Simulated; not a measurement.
# Sc2C(OH)2 MXene monolayer in a perpendicular field

Aim: how the Sc2C(OH)2 MXene monolayer screens a field along its normal, and what the field does to its bands. A positive field points along +c.

Program: an electronic-structure code. Level of theory: plane-wave DFT, PBE-D3(BJ), built-in PAW (set soft_1); PAW set soft_1. Results are calculated unless marked as measured.

### 1. The starting structure

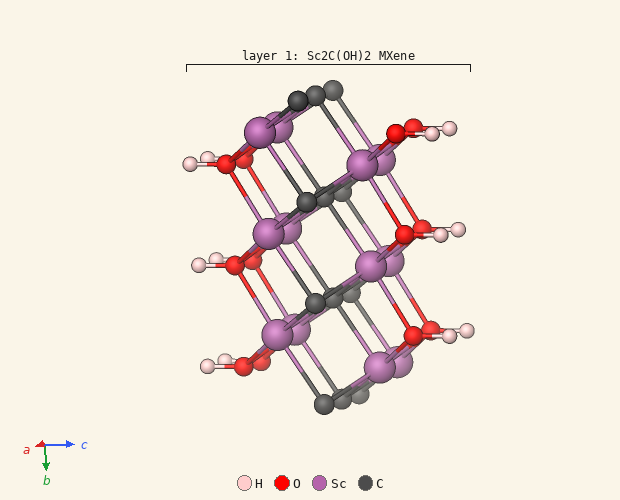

The starting structure, seen from the side, with the c axis across the page (hydrogen pink, oxygen red, scandium purple, carbon dark grey). 2×3×1 cells are drawn. Some periodic images of atoms are drawn too.

The cell holds 7 atoms: 2 H, 2 O, 2 Sc and 1 C. Its edges and angles: a = 3.226 Å, b = 3.226 Å, c = 44.610 Å, α = 90.0°, β = 90.0°, γ = 120.0°. Vacuum lies along c.

As a file:

```cif
data_structure
_symmetry_space_group_name_H-M 'P 1'
_symmetry_Int_Tables_number 1
_cell_length_a 3.2261
_cell_length_b 3.2261
_cell_length_c 44.6097
_cell_angle_alpha 90.000
_cell_angle_beta 90.000
_cell_angle_gamma 120.000
_cell_volume 402.08
loop_
_atom_site_label
_atom_site_type_symbol
_atom_site_fract_x
_atom_site_fract_y
_atom_site_fract_z
_atom_site_occupancy
H1 H 0.33333 0.66667 0.42367 1
O2 O 0.33333 0.66667 0.44564 1
Sc3 Sc 0.66667 0.33333 0.47147 1
C4 C 0.00000 0.00000 0.50000 1
Sc5 Sc 0.33333 0.66667 0.52853 1
O6 O 0.66667 0.33333 0.55436 1
H7 H 0.66667 0.33333 0.57633 1
```

### 2. Relaxing the slab

The starting cell is a guess, so the in-plane lattice and the atoms are relaxed first, with the slab cut off from its images along the normal.

input.yaml

```yaml
crystal:
  lattice:
    - [3.22608, 0.0, 0.0]
    - [-1.61304, 2.7938672346, 0.0]
    - [0.0, 0.0, 44.6096756128]
  atoms:
    - { symbol: H, position: [0.3333333333, 0.6666666667, 0.4236749033] }
    - { symbol: O, position: [0.3333333333, 0.6666666667, 0.4456432316] }
    - { symbol: Sc, position: [0.6666666667, 0.3333333333, 0.4714652662] }
    - { symbol: C, position: [0.0, 0.0, 0.5] }
    - { symbol: Sc, position: [0.3333333333, 0.6666666667, 0.5285347338] }
    - { symbol: O, position: [0.6666666667, 0.3333333333, 0.5543567684] }
    - { symbol: H, position: [0.6666666667, 0.3333333333, 0.5763250967] }
  periodic: [true, true, false]
kpoints:
  mp_grid: { grid: [12, 12, 1] }
hamiltonian:
  xc: pbe
  dispersion: d3bj
  pseudopotentials: { kind: paw, paw: { folder: soft_1 } }
scf:
  occupations: { method: fermi_dirac, width: 0.05 }
  convergence: { dr2_threshold: 1.0e-09 }
relax:
  f_tol: 0.004
  max_steps: 90
  cell: {}
output:
  write_potential: true
  write_density: true
  volumetric_format: npy
```

The run is started by

```bash
$ dft run input.yaml --threads 2 --pin off --max-ram 3072MiB --backend cpu --events-out ev --progress --plain --runs-dir out
```

Numbers of over 12 decimals in the logs are rounded to 6 here.

Output:

```text
Warning: relax.cell: scf.convergence.dr2_threshold = 1e-9 eV is looser than the 2.47730440478e-10 eV advised for a relaxation that steers and ends on the stress (1e-10 eV for each atom of the cell: 7, times the square of relax.cell.stress_2d_tol = 0.05 N/m over 16.8 Å (the atoms' height at the walk's start and 5 Å past either face), 2.974e-2 GPa, over a crystal's default 0.05). What an SCF threshold leaves in a stress goes as its square root, and in the free energy as the threshold itself, and one threshold admits the most on a small cell: [figures from the program's tests cut] Set scf.convergence.dr2_threshold to 2.47730440478e-10 eV or tighter. [rest of the remark cut]
Engine: dft, x86_64-unknown-linux-gnu
Pseudopotentials: kind: paw
Pseudopotential: H, paw, valence charge 1, recommended cutoff 420 eV (normal), soft_1/H.paw
Pseudopotential: O, paw, valence charge 6, recommended cutoff 420 eV (normal), soft_1/O.paw
Pseudopotential: Sc, paw, valence charge 11, recommended cutoff 420 eV (normal), soft_1/Sc.paw
Pseudopotential: C, paw, valence charge 4, recommended cutoff 420 eV (normal), soft_1/C.paw
Functional definition: PBE
  parameter kappa = 0.804
  parameter beta = 0.066725
  exchange = pbe_x(kappa = kappa, mu = beta*pi^2/3)
  correlation = pbe_c(beta = beta)
Crystal: 7 atoms, lattice volume = 402.078 Å³
Basis set: ecut = 420 eV, 8009 PW (Γ), exchange–correlation on 48×48×600 points (8 copies of the dense FFT grid, shifted against one another)
Bands: 27, of which v1, the nominal top of the filled ones, is band 20 counted from 1 (19 counted from 0)
Symmetry: 12 space group operations
Space group: P-3m1 (ITA 164), of the structure as read, at distance tolerance 7.4e-5 Å
k-points: 19 of 144
Non-local potential: H, projectors of the file, l = 0: 2, l = 1: 1
Non-local potential: O, projectors of the file, l = 0: 2, l = 1: 2, l = 2: 1
Non-local potential: Sc, projectors of the file, l = 0: 3, l = 1: 2, l = 2: 3, l = 3: 1
Non-local potential: C, projectors of the file, l = 0: 2, l = 1: 2, l = 2: 1
PAW form: soft (Blöchl's): semilocal exchange-correlation on the pseudo side does not see the compensation charge
PAW one-centre angular grid: H, 110 points (default); XC on 64 Gauss nodes
PAW one-centre angular grid: O, 110 points (default); XC on 64 Gauss nodes
PAW one-centre angular grid: Sc, 590 points (default); XC on 64 Gauss nodes
PAW one-centre angular grid: C, 110 points (default); XC on 64 Gauss nodes
Initial density: superposition of atomic densities (neutral atoms: chi_scale 0, normalization atom)
Initial wavefunctions: pseudopotential atomic-orbital guess
Functional: x = pbe(κ = 0.804, μ = 0.219515), c = pbe(β = 0.066725)
SCF iter   1: F=—  HF=-5704.571752 eV  |F-HF|=—  |Δ(HF+E_count)|=         —  Δρ=7.01e-2  dr2=3.26e1  ethr=3.10e-3  ⟨swp⟩=10.3  Hψ=3389  notcnv=0
preconditioner: auto → Resta (q_TF=auto, 1.857 Å⁻¹)  ε∞=1.5  [insulator: Δε(μ)=3.345 eV  Ē_g=12.878 eV  σ=0.050 eV  W_gap=1.00  n_scr=26 (ndim 8)  ℏωp=9.1 eV  f_vac=0.785  D(μ)=0.00/eV (n_scr^D=0)  ε∞_Penn≈1.5  vacuum switching on, ρ_ref=1.2e-2 e/Å³]
SCF iter   2: F=—  HF=-5698.351652 eV  |F-HF|=—  |Δ(HF+E_count)|=    6.22e0  Δρ=5.31e-2  dr2=1.56e1  ethr=3.10e-3  ⟨swp⟩=7.3  Hψ=1773  notcnv=0  defer=36
preconditioner: auto → LDOS  [metal: Δε(μ)=0.111 eV  Ē_g=7.416 eV  σ=0.050 eV  W_gap=0.49  n_scr=26 (ndim 8)  ℏωp=8.3 eV  f_vac=0.796  D(μ)=3.12/eV (n_scr^D=16)  β→1.0]
SCF iter   3: F=—  HF=-5696.148063 eV  |F-HF|=—  |Δ(HF+E_count)|=    2.20e0  Δρ=8.99e-3  dr2=1.53e0  ethr=3.10e-3  ⟨swp⟩=5.8  Hψ=1662  notcnv=0  defer=16
SCF iter   4: F=—  HF=-5696.895495 eV  |F-HF|=—  |Δ(HF+E_count)|=   7.47e-1  Δρ=1.94e-2  dr2=3.00e1  ethr=3.10e-3  ⟨swp⟩=10.1  Hψ=2006  notcnv=0  defer=60  recentre
SCF iter   5: F=—  HF=-5695.822043 eV  |F-HF|=—  |Δ(HF+E_count)|=    1.07e0  Δρ=2.66e-3  dr2=3.72e-1  ethr=3.10e-3  ⟨swp⟩=7.7  Hψ=1733  notcnv=0  defer=20
SCF iter   6: F=—  HF=-5695.762590 eV  |F-HF|=—  |Δ(HF+E_count)|=   5.95e-2  Δρ=1.81e-3  dr2=1.85e-1  ethr=9.30e-4  ⟨swp⟩=6.2  Hψ=1203  notcnv=0  defer=42
SCF iter   7: F=—  HF=-5695.743051 eV  |F-HF|=—  |Δ(HF+E_count)|=   1.95e-2  Δρ=1.19e-3  dr2=1.08e-1  ethr=4.64e-4  ⟨swp⟩=4.6  Hψ=807  notcnv=0  defer=44
SCF iter   8: F=—  HF=-5695.720310 eV  |F-HF|=—  |Δ(HF+E_count)|=   2.27e-2  Δρ=4.74e-4  dr2=1.47e-2  ethr=2.69e-4  ⟨swp⟩=5.4  Hψ=1025  notcnv=0  defer=47
SCF iter   9: F=—  HF=-5695.717333 eV  |F-HF|=—  |Δ(HF+E_count)|=   2.98e-3  Δρ=3.58e-4  dr2=3.05e-3  ethr=3.67e-5  ⟨swp⟩=4.7  Hψ=1106  notcnv=0  defer=51
SCF iter  10: F=—  HF=-5695.717028 eV  |F-HF|=—  |Δ(HF+E_count)|=   3.05e-4  Δρ=8.96e-5  dr2=5.55e-4  ethr=7.62e-6  ⟨swp⟩=3.9  Hψ=845  notcnv=0  defer=33
SCF iter  11: F=—  HF=-5695.716975 eV  |F-HF|=—  |Δ(HF+E_count)|=   5.29e-5  Δρ=1.86e-5  dr2=2.10e-5  ethr=1.39e-6  ⟨swp⟩=3.5  Hψ=724  notcnv=0  defer=29
SCF iter  12: F=—  HF=-5695.717058 eV  |F-HF|=—  |Δ(HF+E_count)|=   8.30e-5  Δρ=1.73e-5  dr2=1.32e-5  ethr=5.25e-8  ⟨swp⟩=3.5  Hψ=909  notcnv=0  defer=40
SCF iter  13: F=—  HF=-5695.717054 eV  |F-HF|=—  |Δ(HF+E_count)|=   4.07e-6  Δρ=7.20e-6  dr2=2.79e-7  ethr=3.30e-8  ⟨swp⟩=2.7  Hψ=725  notcnv=0  defer=27
SCF iter  14: F=—  HF=-5695.716941 eV  |F-HF|=—  |Δ(HF+E_count)|=   1.13e-4  Δρ=1.47e-6  dr2=2.79e-8  ethr=6.97e-10  ⟨swp⟩=3.5  Hψ=1017  notcnv=0  defer=27
SCF iter  15: F=—  HF=-5695.716941 eV  |F-HF|=—  |Δ(HF+E_count)|=   9.98e-9  Δρ=9.67e-7  dr2=1.07e-8  ethr=6.97e-11  ⟨swp⟩=2.5  Hψ=872  notcnv=0  defer=27
SCF iter  16: F=-5695.716941 eV  HF=-5695.716941 eV  |F-HF|=1.31e-10  |Δ(HF+E_count)|=   1.33e-9  Δρ=1.11e-7  dr2=6.73e-11  ethr=2.50e-12  ⟨swp⟩=8.9  Hψ=3559  notcnv=0
SCF 1 converged in 16 iterations: F = -5695.716941 eV  dr2 = 6.73e-11
  greatest PAW one-centre occupation: 0.998 electrons in one spin orbital (limit 2), on the Sc atom at site 4 (counted from 0), in its partial waves of l = 0
relax step   1: F+E_penalty+E_count = -5695.71694099 eV  Δ(F+E_penalty+E_count) = +0.000e0 eV  max|allowed force component| = 1.400e0 eV/Å  Δτ_max = 0.0000 Å  P = +5.523 N/m  Ω = 402.078 Å³  fix = [c, alpha, beta]  reactions: c +0.000 N/m  (16 SCF iters, accepted)
Crystal: 7 atoms, lattice volume = 409.875 Å³
Basis set: ecut = 420 eV, 8177 PW (Γ), exchange–correlation on 48×48×600 points (8 copies of the dense FFT grid, shifted against one another)
Initial density: handed on by an earlier stage of this run
Initial wavefunctions: those handed on with the density
iter 1 solved again at ethr=7.21e-4 eV; its pass at ethr=3.10e-3 eV (dr2=2.89e-1 eV) is discarded
[...]
relax step   6: F+E_penalty+E_count = -5695.84301955 eV  Δ(F+E_penalty+E_count) = -1.034e-4 eV  max|allowed force component| = 4.138e-3 eV/Å  Δτ_max = 0.0022 Å  P = -0.026 N/m  Ω = 414.697 Å³  energy of the carried Pulay correction = -4.479e-3 eV  fix = [c, alpha, beta]  reactions: c -0.000 N/m  (8 SCF iters, accepted)
[...]
relax step   7: F+E_penalty+E_count = -5695.84303653 eV  Δ(F+E_penalty+E_count) = -1.698e-5 eV  max|allowed force component| = 4.206e-4 eV/Å  Δτ_max = 0.0009 Å  P = -0.002 N/m  Ω = 414.668 Å³  energy of the carried Pulay correction = -4.469e-3 eV  fix = [c, alpha, beta]  reactions: c -0.000 N/m  (7 SCF iters, accepted)
[...]
relax step   8: F+E_penalty+E_count = -5695.84849686 eV  Δ(F+E_penalty+E_count) = -5.460e-3 eV  max|allowed force component| = 1.491e-3 eV/Å  Δτ_max = 0.0000 Å  P = +0.116 N/m  Ω = 414.668 Å³  fix = [c, alpha, beta]  reactions: c +0.000 N/m  stress off target by 1.16e-1 N/m on what of the cell is left free  SCF on the basis re-selected at this cell (its energy is not comparable with the rows above)  (8 SCF iters)
[...]
relax step   9: F+E_penalty+E_count = -5695.84839516 eV  Δ(F+E_penalty+E_count) = +1.017e-4 eV  max|allowed force component| = 3.398e-3 eV/Å  Δτ_max = 0.0008 Å  P = +0.016 N/m  Ω = 415.053 Å³  energy of the carried Pulay correction = -1.361e-4 eV  fix = [c, alpha, beta]  reactions: c +0.000 N/m  (7 SCF iters, accepted)
iter 1 solved again at ethr=9.16e-8 eV; its pass at ethr=3.10e-3 eV (dr2=3.66e-5 eV) is discarded
SCF iter   1: F=—  HF=-5695.848568 eV  |F-HF|=—  |Δ(HF+E_count)|=         —  Δρ=7.04e-6  dr2=1.15e-8  ethr=9.16e-8  ⟨swp⟩=5.5  Hψ=5056  notcnv=0
eigensolver tolerance schedule: the retry pair's looser diagonalisation over-reported the residual by 3186.16 of it (diagonalisation noise at 0.10 of the residual, at the tolerance the schedule requests for it); recorded, not acted on — ethr = c·dr2/N_el stays at c = 1.0e-1
preconditioner: auto → Resta (q_TF=auto, 1.847 Å⁻¹)  ε∞=2.1  [insulator: Δε(μ)=0.403 eV  Ē_g=7.678 eV  σ=0.050 eV  W_gap=0.96  n_scr=26 (ndim 8)  ℏωp=8.2 eV  f_vac=0.804  D(μ)=0.02/eV (n_scr^D=0)  ε∞_Penn≈2.1  vacuum switching on, ρ_ref=4.3e-3 e/Å³]
SCF iter   2: F=—  HF=-5695.848477 eV  |F-HF|=—  |Δ(HF+E_count)|=   9.16e-5  Δρ=3.55e-6  dr2=3.11e-9  ethr=2.87e-11  ⟨swp⟩=4.7  Hψ=1488  notcnv=0
iter 3 met the thresholds in force, and the SCF goes on: an eigenvalue changes by 39.64 meV, over its tolerance of 1.20 meV (output.eigenvalues, Limitations)
SCF iter   3: F=-5695.848521 eV  HF=-5695.848507 eV  |F-HF|=1.40e-5  |Δ(HF+E_count)|=   2.97e-5  Δρ=1.54e-6  dr2=7.59e-10  ethr=2.50e-12  ⟨swp⟩=20.4  Hψ=4412  notcnv=0
iter 4 met the thresholds in force, and the SCF goes on: an eigenvalue changes by 14.58 meV, over its tolerance of 1.09 meV (output.eigenvalues, Limitations)
SCF iter   4: F=-5695.848521 eV  HF=-5695.848519 eV  |F-HF|=1.42e-6  |Δ(HF+E_count)|=   1.26e-5  Δρ=4.34e-7  dr2=3.97e-10  ethr=1.90e-12  ⟨swp⟩=12.8  Hψ=3600  notcnv=0
Mixer restart at iter 4: flushing history
SCF iter   5: F=-5695.848521 eV  HF=-5695.848521 eV  |F-HF|=2.35e-9  |Δ(HF+E_count)|=   1.42e-6  Δρ=7.89e-7  dr2=2.69e-9  ethr=1.00e-12  ⟨swp⟩=3.7  Hψ=1088  notcnv=0  κ⁻¹=1.0e0(r=1)
SCF iter   6: F=-5695.848521 eV  HF=-5695.848521 eV  |F-HF|=4.46e-11  |Δ(HF+E_count)|=  5.58e-10  Δρ=1.06e-7  dr2=8.99e-11  ethr=1.00e-12  ⟨swp⟩=9.8  Hψ=3442  notcnv=0
SCF 10 converged in 6 iterations: F = -5695.848521 eV  dr2 = 8.99e-11
relax step  10: F+E_penalty+E_count = -5695.84852055 eV  Δ(F+E_penalty+E_count) = -1.254e-4 eV  max|allowed force component| = 3.405e-3 eV/Å  Δτ_max = 0.0000 Å  P = +0.017 N/m  Ω = 415.053 Å³  fix = [c, alpha, beta]  reactions: c +0.000 N/m  stress off target by 1.71e-2 N/m on what of the cell is left free  SCF on the basis re-selected at this cell (its energy is not comparable with the rows above)  (6 SCF iters)
basis re-selected at this cell: Δ(F+E_penalty+E_count) = -1.254e-4 eV, ΔP = +0.001 N/m vs the last step (what re-selecting the basis moved, of the pressure what is left beyond the Pulay correction that the steps carried, after the strain that the cell walked since its last selection, with what the two solves' SCF thresholds leave and, on support functions, any second-order correction that the steps lacked; it is no m [...]
WARN: The output density's exchange-correlation potential varies sharply where the density is thin. Do not read a vacuum level from v_tot or v_xc, or from such a field of the output density. On a cell that repeats whose density bears no net charge and no dipole along the vacuum's axis use v_es (v_loc + v_h of the components); under efield.dipole_correction with no amplitude use v_es + v_field, which holds any externa [...]
SCF converged after 6 iterations
an eigenvalue changed by more than its tolerance at an iteration that met the thresholds in force, so the SCF went on 2 times, its first undamped step at iteration 4: the last check found none over its tolerance
Free energy (F): -5695.848521 eV
Harris-Foulkes:  -5695.848521 eV  (|F-HF|=4.46e-11)
Internal energy: -5695.848190 eV  (E = F + TS)
E sigma→0 (E₀):  -5695.848356 eV
Entropy (-TS):   -0.000330 eV (-0.047 meV/atom)
Fermi energy:    -1.301450 eV
--- Per-component energies (eV) ---
  E_band       = -756.020356
  E_kinetic    = 868.806498
  E_local      = -142373.081958  (includes V_loc(G=0)·N_el)
  E_nonlocal   = 411.690602
  E_hartree    = 70626.841091
  E_xc         = -382.056193
  E_vxc        = -477.733702  (∫ρ·V_xc dr)
  E_paw        = -2406.885302  (= ΣΔE_a)
  E_vpaw       = -439.383003  (= ΣTr[D̂ρ^β])
  E_aug_tail   = -0.000443  (compensation charges beyond the density's cutoff)
  E_ewald      = 67559.881558
  E_disp       = -1.044043  (pairwise vdW)
  E_smearing   = -0.000330  (= −TS)
  E_closure    = -0.000000  (closes the sum)
  Σ components = -5695.848521   (vs F -5695.848521, Δ=0.00e0)
--- Forces (eV/Å), atoms counted from 1 ---
  atom   1  H     -0.00000000     0.00000000     0.00085301
  atom   2  O     -0.00000000     0.00000000    -0.00280532
  atom   3  Sc     0.00000000    -0.00000000     0.00340541
  atom   4  C     -0.00000000    -0.00000000     0.00000000
  atom   5  Sc     0.00000000     0.00000000    -0.00340541
  atom   6  O      0.00000000    -0.00000000     0.00280532
  atom   7  H      0.00000000    -0.00000000    -0.00085301
  max |Σ_I F_I| component: 9.54e-18 eV/Å
--- 2D stress c σ (N/m, compression-positive) ---
        0.017084       0.000000      -0.000000
        0.000000       0.017084       0.000000
       -0.000000       0.000000       0.000000
  P = ½ c Tr σ = 0.0171 N/m
--- Band table (eV; the first three rows and the last of 19) ---
  k-point 0: bands = [... 16 lower, -5.4898, -3.4076, -1.5309, -1.5309, -1.1270, -0.9856, 0.0725, 0.0837, ... 3 higher]
  k-point 1: bands = [... 16 lower, -5.5005, -3.2866, -1.8465, -1.5930, -0.9615, -0.8969, 0.2033, 0.2089, ... 3 higher]
  k-point 2: bands = [... 16 lower, -5.5316, -3.0449, -2.4442, -1.7255, -0.6243, -0.5882, 0.4808, 0.5876, ... 3 higher]
  k-point 18: bands = [... 16 lower, -6.2059, -3.3924, -3.3924, -2.5465, 1.4883, 1.8006, 1.8006, 2.6135, ... 3 higher]
  the weakly bound empty levels are not read free of the cell's end (no_gap_told)
--- Relaxed structure (8 steps of the walk, 7 accepted, 2 SCFs on fresh bases) ---
  F+E_penalty+E_count = -5695.84852055 eV   max|allowed force component| = 3.405e-3 eV/Å   (the final SCF, on the basis selected at the relaxed cell)
  cell:  # Å, volume = 415.0534 Å³
    - [3.277722, 0, 0]
    - [-1.638861, 2.838591, 0]
    - [0, 0, 44.6096756128]
  atoms:
    - { symbol: H, position: [0.333333, 0.666667, 0.422338] }
    - { symbol: O, position: [0.333333, 0.666667, 0.444018] }
    - { symbol: Sc, position: [0.666667, 0.333333, 0.471734] }
    - { symbol: C, position: [0, 0, 0.5] }
    - { symbol: Sc, position: [0.333333, 0.666667, 0.528266] }
    - { symbol: O, position: [0.666667, 0.333333, 0.555982] }
    - { symbol: H, position: [0.666667, 0.333333, 0.577662] }
```

Run time: 52 s. Hardware: 2 threads of Intel Xeon 6975P-C (Granite Rapids), shared host; peak memory 0.79 GiB; 1.7 min of CPU time.

Step by step:

| step | energy less that of the first step (eV) | largest force component (eV/Å) | volume (Å³) |
| --- | --- | --- | --- |
| 1 | 0.0000 | 1.4004 | 402.08 |
| 2 | -0.1184 | 0.4212 | 409.88 |
| 3 | -0.1203 | 0.2567 | 416.63 |
| 4 | -0.1260 | 0.0416 | 414.75 |
| 5 | -0.1256 | 0.1557 | 414.70 |
| 6 | -0.1261 | 0.0041 | 414.70 |
| 7 | -0.1261 | 0.0004 | 414.67 |
| 8* | -0.1316 | 0.0015 | 414.67 |
| 9 | -0.1315 | 0.0034 | 415.05 |
| 10* | -0.1316 | 0.0034 | 415.05 |

Relaxation steps marked * repeat the geometry before them on a plane-wave basis chosen anew for their cell, so energy and pressure can jump there. Relaxation step 5 was tried and not accepted.

The run keeps the 12 symmetry operations that it works with, so distortions that break them were not tested.

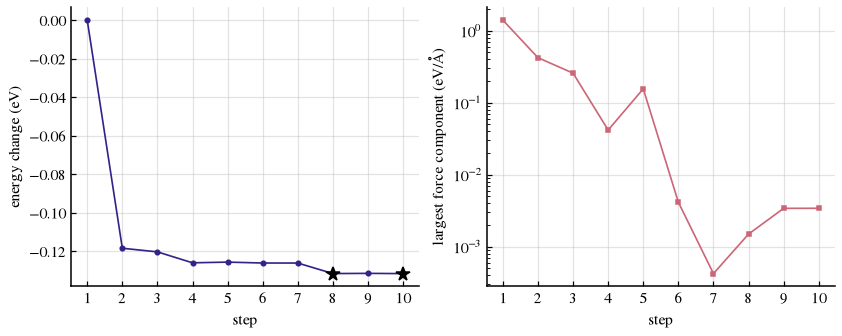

Energy and largest force along the relaxation. Stars mark steps on a basis chosen anew.

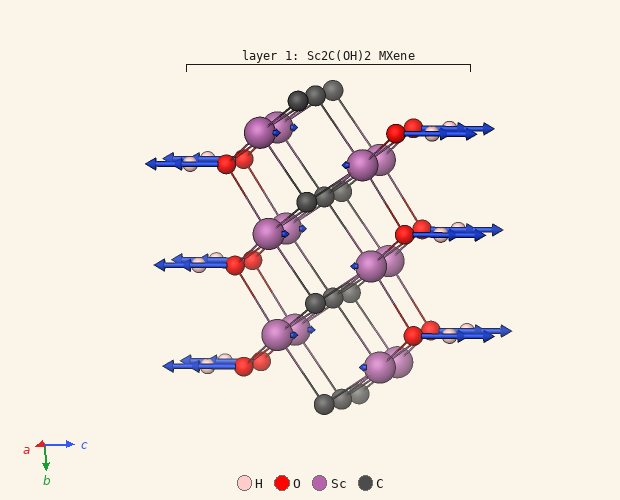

Displacements in the relaxation, exaggerated, measured against the changing cell; the longest in the cell stands for 0.07 Å. 2×3×1 cells are drawn. Some periodic images of atoms are drawn too.

| cell as run | before | after | change |
| --- | --- | --- | --- |
| a (Å) | 3.226 | 3.278 | +1.6 % |
| b (Å) | 3.226 | 3.278 | +1.6 % |

The atoms that moved most (Å, along periodic axes as changes of fractional coordinates times the final cell, across vacuum about the mean position):

| atom | dx | dy | dz | length |
| --- | --- | --- | --- | --- |
| O6 | 0.000 | 0.000 | 0.073 | 0.073 |
| O2 | 0.000 | 0.000 | -0.073 | 0.073 |
| H7 | 0.000 | 0.000 | 0.060 | 0.060 |
| H1 | 0.000 | 0.000 | -0.060 | 0.060 |
| Sc3 | 0.000 | 0.000 | 0.012 | 0.012 |
| Sc5 | 0.000 | 0.000 | -0.012 | 0.012 |

Numbers from this step:

```yaml
energy_at_zero_smearing: -5695.8484 eV
```

The lattice constant a goes from 3.226 to 3.278 Å.

(Part 1 of 2 ends here.)

[Logs are printed without paths, hosts, clocks, repeated set-up lines and the standing remarks that a program may print on its own settings, such as how far it seeks lower states.]

[Hosts, paths, dates, database ids (printed as entryN), source tags and the programs' standing remarks are cut or masked in the printed files.]

[Maps of the electrostatic potential energy from the program leave out the sawtooth potential of an applied field or a dipole correction, so their vacuum need not be flat; planar profiles and work functions include it.]
